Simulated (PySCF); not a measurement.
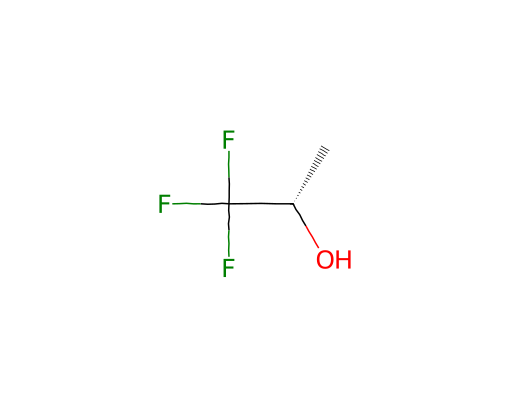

Figure made from data computed with PySCF.

Q: Write the SMILES.

A: C[C@H](O)C(F)(F)F

Q: Give the formula, hydrogens included.

A: C3H5F3O.

Q: An optimisation with PBE0-D3(BJ)/def2-SVP gave a structure of which point group?

A: C1.

Cost: the PBE0-D3(BJ)/def2-SVP geometry optimisation behind this (12 atoms in its input) took 51 s of wall time on one thread (processor not recorded).
